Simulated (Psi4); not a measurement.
## Single-point calculation of BCl$_{2}$ (charge +1)

- system: BCl$_{2}$, charge +1, SMILES Cl[B+]Cl
- method: SCS-MP2/6-31G*, RHF (Psi4 1.11)

The geometry comes from this level: GFN2-xTB.

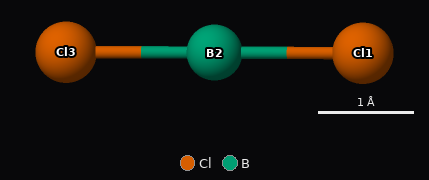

Fig. 1: The structure (ball-and-stick view, seen on its broad side; atoms are numbered from 1 in the order of the input). Bond lengths as drawn: B–Cl 1.57 Å.

### Input file (job.py)
```python
import psi4

psi4.set_memory('1600 MB')
psi4.set_num_threads(1)
psi4.core.set_output_file('psi4.out', False)

with open('bcl2.xyz') as f:
    atoms = ''.join(f.readlines()[2:])
m = psi4.geometry('1 1\n' + atoms + 'symmetry c2h')

psi4.set_options({
    'basis': '6-31G*',
    'scf_type': 'direct',
    'freeze_core': True,
    'mp2_type': 'df',
})

E, wfn = psi4.energy("scs-mp2", molecule=m, return_wfn=True)
print(f'scs-mp2 energy: {E:.10f} Eh')
```

### File bcl2.xyz
```
3
BCl2
Cl    -1.238380     0.766480    -0.591300
B      0.000740     0.001360     0.000550
Cl     1.237640    -0.767840     0.590740
```

Run as:
```bash
python job.py
```

### Log
```
RuntimeError:
Fatal Error: User specified point group (C2h(Z)) is not a subgroup of the highest detected point group (Cs(Z)). If this is because the symmetry increased, try to start the calculation again from the last geometry, after checking any symmetry-dependent input, such as DOCC.
```

### Outcome

| quantity | value |
| --- | --- |
| outcome | refused by the program |
| hardware | 1 thread of Intel Xeon (Granite Rapids), 64 GiB of memory available, shared host |

### What went wrong

Some settings of this run were drawn to be unusual or wrong (symmetry set to c2h (from c1)). The program refused the input: “Fatal Error: User specified point group (C2h(Z)) is not a subgroup of the highest detected point group (Cs(Z)). If this is because the symmetry increased, try to start the calculation again from the last geometry, after checking any symmetry-dependent input, such as DOCC.”

Run time: the Psi4 run behind this (3 atoms in its input) lasted 0.78 s of wall time on one thread of Intel Xeon 6975P-C (Granite Rapids). The machine was shared with other jobs.
